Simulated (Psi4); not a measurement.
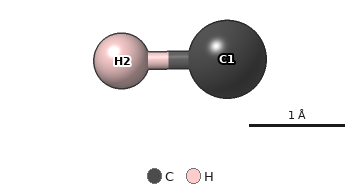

The structure as given in the input (ball-and-stick view, seen at a tilt; atoms are numbered from 1 in the order of the input). Bond lengths as drawn: C–H 1.11 Å.

Single-point calculation, with input and output: CH

- system: CH, multiplicity 2, SMILES [CH]
- method: DCT/Sadlej-LPol-ds, UHF (Psi4 1.11)

The geometry comes from this level: GFN2-xTB.

Log:
```
Psi4 1.11 release

   => Loading Basis Set <=

    Name: SADLEJ-LPOL-DS
    Role: ORBITAL
    Keyword: BASIS

         ---------------------------------------------------------
                                   SCF
                              UHF Reference
                        1 Threads,   1525 MiB Core
         ---------------------------------------------------------

  ==> Geometry <==

    Molecular point group: c1
    Full point group: C_inf_v

    Geometry (in Angstrom), charge = 0, multiplicity = 2:

       Center              X                  Y                   Z               Mass
    ------------   -----------------  -----------------  -----------------  -----------------
         C            0.000000000000     0.000000000000     0.000000000000    12.000000000000
         H            0.000000000000     0.000000000000     1.114340000000     1.007825032230

  Running in c1 symmetry.

  Rotational constants: A = ************  B =     13.47026  C =     13.47026 [cm^-1]
  Rotational constants: A = ************  B = 403828.17662  C = 403828.17662 [MHz]
  Nuclear repulsion =    2.849276938833749

  Charge       = 0
  Multiplicity = 2
  Electrons    = 7
  Nalpha       = 4
  Nbeta        = 3

  ==> Algorithm <==

  SCF Algorithm Type is PK.
  DIIS enabled.
  MOM disabled.
  Fractional occupation disabled.
  Guess Type is SAD.
  Energy threshold   = 1.00e-08
  Density threshold  = 1.00e-08
  Integral threshold = 1.00e-12

  ==> Primary Basis <==

  Basis Set: SADLEJ-LPOL-DS
    Blend: SADLEJ-LPOL-DS
    Number of shells: 21
    Number of basis functions: 49
    Number of Cartesian functions: 52
    Spherical Harmonics?: true
    Max angular momentum: 2

  ==> Integral Setup <==

  Using in-core PK algorithm.
   Calculation information:
      Number of atoms:                   2
      Number of AO shells:              21
      Number of primitives:             80
      Number of atomic orbitals:        52
      Number of basis functions:        49

      Integral cutoff                 1.00e-12
      Number of threads:                 1

  Performing in-core PK
  Using 1501850 doubles for integral storage.
  We computed 26796 shell quartets total.
  Whereas there are 26796 unique shell quartets.

  ==> DiskJK: Disk-Based J/K Matrices <==

    J tasked:                  Yes
    K tasked:                  Yes
    wK tasked:                  No
    Memory [MiB]:             1144
    Schwarz Cutoff:          1E-12

  Minimum eigenvalue in the overlap matrix is 7.4598920275E-05.
  Reciprocal condition number of the overlap matrix is 1.2367097455E-05.
    Using symmetric orthogonalization.

  ==> Pre-Iterations <==

  SCF Guess: Superposition of Atomic Densities via on-the-fly atomic UHF (no occupation information).

   -------------------------
    Irrep   Nso     Nmo
   -------------------------
     A         49      49
   -------------------------
    Total      49      49
   -------------------------

  ==> Iterations <==

                        Total Energy        Delta E     RMS |[F,P]|

   @UHF iter SAD:   -37.46241249743616   -3.74624e+01   0.00000e+00
   @UHF iter   1:   -38.27075383439592   -8.08341e-01   2.37573e-03 DIIS/ADIIS
   @UHF iter   2:   -38.28207013783263   -1.13163e-02   6.70036e-04 DIIS/ADIIS
   @UHF iter   3:   -38.28320383505829   -1.13370e-03   2.14161e-04 DIIS/ADIIS
   @UHF iter   4:   -38.28337571840524   -1.71883e-04   7.91317e-05 DIIS
   @UHF iter   5:   -38.28340348054459   -2.77621e-05   2.58869e-05 DIIS
   @UHF iter   6:   -38.28340666462822   -3.18408e-06   9.51661e-06 DIIS
   @UHF iter   7:   -38.28340720816510   -5.43537e-07   3.94993e-06 DIIS
   @UHF iter   8:   -38.28340731819116   -1.10026e-07   9.87455e-07 DIIS
   @UHF iter   9:   -38.28340732332056   -5.12940e-09   2.38651e-07 DIIS
   @UHF iter  10:   -38.28340732358280   -2.62240e-10   5.90143e-08 DIIS
   @UHF iter  11:   -38.28340732359950   -1.66978e-11   9.18256e-09 DIIS
  Energy and wave function converged.

  ==> Post-Iterations <==

   @Spin Contamination Metric:   9.390132818E-03
   @S^2 Expected:                7.500000000E-01
   @S^2 Observed:                7.593901328E-01
   @S   Expected:                5.000000000E-01
   @S   Observed:                5.000000000E-01

    Orbital Energies [Eh]
    ---------------------

    Alpha Occupied:

       1A    -11.325382     2A     -0.880822     3A     -0.473817
       4A     -0.424935

    Alpha Virtual:

       5A      0.017281     6A      0.030026     7A      0.064160
       8A      0.065644     9A      0.082100    10A      0.115492
      11A      0.163096    12A      0.179361    13A      0.179607
      14A      0.222757    15A      0.222914    16A      0.262908
      17A      0.266055    18A      0.296401    19A      0.312473
      20A      0.326379    21A      0.327884    22A      0.330211
      23A      0.416309    24A      0.569431    25A      0.575035
      26A      0.712526    27A      0.747276    28A      0.747278
      29A      0.789338    30A      0.819339    31A      0.852968
      32A      0.922079    33A      1.016409    34A      1.016494
      35A      1.020630    36A      1.662861    37A      1.896671
      38A      1.898225    39A      2.222178    40A      2.380133
      41A      2.501571    42A      2.524081    43A      2.547790
      44A      2.548913    45A      2.631932    46A      3.002113
      47A      3.010259    48A      4.070648    49A     22.194355

    Beta Occupied:

       1A    -11.302064     2A     -0.786752     3A     -0.434916

    Beta Virtual:

       4A      0.027936     5A      0.031184     6A      0.047515
       7A      0.066179     8A      0.089994     9A      0.118348
      10A      0.120059    11A      0.165672    12A      0.179555
      13A      0.185469    14A      0.227889    15A      0.228070
      16A      0.266029    17A      0.303713    18A      0.317093
      19A      0.325261    20A      0.328154    21A      0.330358
      22A      0.340388    23A      0.427906    24A      0.576340
      25A      0.592827    26A      0.725132    27A      0.786385
      28A      0.789870    29A      0.804069    30A      0.862957
      31A      0.901455    32A      0.934453    33A      1.019003
      34A      1.024074    35A      1.052791    36A      1.676125
      37A      1.897713    38A      1.914390    39A      2.234608
      40A      2.404662    41A      2.536045    42A      2.587444
      43A      2.621444    44A      2.624311    45A      2.646939
      46A      3.020277    47A      3.064265    48A      4.087257
      49A     22.210524

    Final Occupation by Irrep:
              A
    DOCC [     3 ]
    SOCC [     1 ]
    NA   [     4 ]
    NB   [     3 ]

  @UHF Final Energy:   -38.28340732359950

   => Energetics <=

    Nuclear Repulsion Energy =              2.8492769388337491
    One-Electron Energy =                 -56.6366806367762976
    Two-Electron Energy =                  15.5039963743430516
    Total Energy =                        -38.2834073235994978

  UHF NO Occupations:
  HONO-2 :    2  A 1.9995369
  HONO-1 :    3  A 1.9957603
  HONO-0 :    4  A 1.0000000
  LUNO+0 :    5  A 0.0042397
  LUNO+1 :    6  A 0.0004631
  LUNO+2 :    7  A 0.0000013
  LUNO+3 :    8  A 0.0000000

Computation Completed

Properties will be evaluated at   0.000000,   0.000000,   0.000000 [a0]

Properties computed using the SCF density matrix

 Multipole Moments:

 ------------------------------------------------------------------------------------
     Multipole            Electronic (a.u.)      Nuclear  (a.u.)        Total (a.u.)
 ------------------------------------------------------------------------------------

 L = 1.  Multiply by 2.5417464519 to convert [e a0] to [Debye]
 Dipole X            :         -0.0000000            0.0000000           -0.0000000
 Dipole Y            :          0.0000000            0.0000000            0.0000000
 Dipole Z            :         -1.4816923            2.1057974            0.6241051
 Magnitude           :                                                    0.6241051

 ------------------------------------------------------------------------------------

	total time  =          1 seconds =       0.02 minutes
 MINTS: Wrapper to libmints.

   Calculation information:
      Number of threads:                 1
      Number of atoms:                   2
      Number of AO shells:              21
      Number of SO shells:              21
      Number of primitives:             80
      Number of atomic orbitals:        52
      Number of basis functions:        49

      Number of irreps:                  1
      Integral cutoff                 1.00e-12
      Number of functions per irrep: [  49 ]

 OEINTS: Overlap, kinetic, potential, dipole, and quadrupole integrals
         stored in file 35.

      Computing two-electron integrals...done
      Computed 159733 non-zero two-electron integrals.
        Stored in file 33.

	***********************************************************************************
	*                             Density Cumulant Theory                             *
	***********************************************************************************

	Transforming two-electron integrals (transformation type: unrestricted)...
	Computing MP2 amplitude guess...

	*Total Hartree-Fock energy        =  -38.283407323599498
	 Alpha - Alpha MP2 energy         =   -0.012163442359275
	 Alpha - Beta  MP2 energy         =   -0.094325508897511
	 Beta  - Beta  MP2 energy         =   -0.003274620879622
	 Total MP2 correlation energy     =   -0.109763572136408
	*Total MP2 energy                 =  -38.393170895735906

	DCT Functional:    		 DC-12
	DCT Type:          		 CONV
	Algorithm:          		 SIMULTANEOUS
	AO-Basis Integrals: 		 DISK

	*=================================================================================*
	* Cycle  RMS [F, Kappa]   RMS Lambda Error   delta E        Total Energy     DIIS *
	*---------------------------------------------------------------------------------*
	* 1        5.351e-05         7.077e-04     -6.187e-02    -38.455041273752876  S   *
	* 2        4.434e-05         2.333e-04      2.360e-02    -38.431438915447657  S   *
	* 3        2.992e-05         1.242e-04      5.907e-03    -38.425531546354847  S   *
	* 4        1.946e-05         7.503e-05      1.970e-03    -38.423561477521282  S/E *
	* 5        3.920e-06         1.626e-05      1.954e-03    -38.421607837862261  S/E *
	* 6        1.928e-06         7.114e-06     -5.447e-05    -38.421662304860398  S/E *
	* 7        8.656e-07         3.040e-06      6.611e-05    -38.421596194356290  S/E *
	* 8        2.421e-07         1.047e-06      1.384e-06    -38.421594810729459  S/E *
	* 9        9.660e-08         4.282e-07     -1.131e-05    -38.421606122499377  S/E *
	* 10       5.402e-08         1.897e-07      1.453e-06    -38.421604669411735  S/E *
	* 11       1.961e-08         7.875e-08      2.013e-07    -38.421604468154172  S/E *
	* 12       6.783e-09         3.202e-08      4.839e-07    -38.421603984260429  S/E *
	* 13       3.196e-09         1.083e-08     -3.990e-07    -38.421604383307177  S/E *
	* 14       1.488e-09         4.791e-09     -1.260e-07    -38.421604509273834  S/E *
	*=================================================================================*

	*   DC-12 SCF Energy                                 =     -38.100758320112860
	*   DC-12 Lambda Energy                              =      -0.320846189160974
	*   DC-12 Total Energy                               =     -38.421604509273834

	Orbital occupations:
		Alpha occupied orbitals
		   1A        0.9996     2A        0.9818     3A        0.9812     4A        0.9586

		Beta occupied orbitals
		   1A        0.9996     2A        0.9778     3A        0.9509

		Alpha virtual orbitals
		   5A        0.0295     6A        0.0138     7A        0.0076     8A        0.0063
		   9A        0.0043    10A        0.0039    11A        0.0035    12A        0.0031
		  13A        0.0017    14A        0.0007    15A        0.0007    16A        0.0005
		  17A        0.0004    18A        0.0004    19A        0.0002    20A        0.0002
		  21A        0.0002    22A        0.0001    23A        0.0001    24A        0.0001
		  25A        0.0001    26A        0.0001    27A        0.0001    28A        0.0001
		  29A        0.0000    30A        0.0000    31A        0.0000    32A        0.0000
		  33A        0.0000    34A        0.0000    35A        0.0000    36A        0.0000
		  37A        0.0000    38A        0.0000    39A        0.0000    40A        0.0000
		  41A        0.0000    42A        0.0000    43A        0.0000    44A        0.0000
		  45A        0.0000    46A        0.0000    47A        0.0000    48A        0.0000
		  49A        0.0000

		Beta virtual orbitals
		   4A        0.0306     5A        0.0129     6A        0.0079     7A        0.0057
		   8A        0.0032     9A        0.0028    10A        0.0021    11A        0.0012
		  12A        0.0009    13A        0.0005    14A        0.0004    15A        0.0004
		  16A        0.0003    17A        0.0003    18A        0.0002    19A        0.0001
		  20A        0.0001    21A        0.0001    22A        0.0001    23A        0.0001
		  24A        0.0001    25A        0.0001    26A        0.0000    27A        0.0000
		  28A        0.0000    29A        0.0000    30A        0.0000    31A        0.0000
		  32A        0.0000    33A        0.0000    34A        0.0000    35A        0.0000
		  36A        0.0000    37A        0.0000    38A        0.0000    39A        0.0000
		  40A        0.0000    41A        0.0000    42A        0.0000    43A        0.0000
		  44A        0.0000    45A        0.0000    46A        0.0000    47A        0.0000
		  48A        0.0000    49A        0.0000

	total time  =          6 seconds =       0.10 minutes

    Psi4 run time: 0:00:08.91
```

This output came from the following input.

Input (job.in):
```
memory 1600 MB

molecule {
  0 2
  C      0.000000     0.000000     0.000000
  H      0.000000     0.000000     1.114340
  symmetry c1
  no_reorient
  no_com
}

set {
  basis Sadlej-LPol-ds
  reference uhf
  scf_type pk
  dct_functional dc-12
  r_convergence 1e-08
}

energy('dct')
```

Launch command:
```bash
psi4 -n 1 job.in job.out
```

Key numbers:

| quantity | value |
| --- | --- |
| outcome | converged |
| total energy | −38.421605 hartree |
| SCF energy | −38.283407 hartree |
| MP2 energy | −38.393171 hartree |
| basis functions | 49 |
| ⟨S²⟩ | 0.759 |
| hardware | 1 thread of Intel Xeon (Granite Rapids), 128 GiB of memory available, shared host |
| wall time | 10 s |
| peak memory | 0.26 GiB |

Notes:

Settings chosen away from the usual ones: r_convergence set to 1e-08.
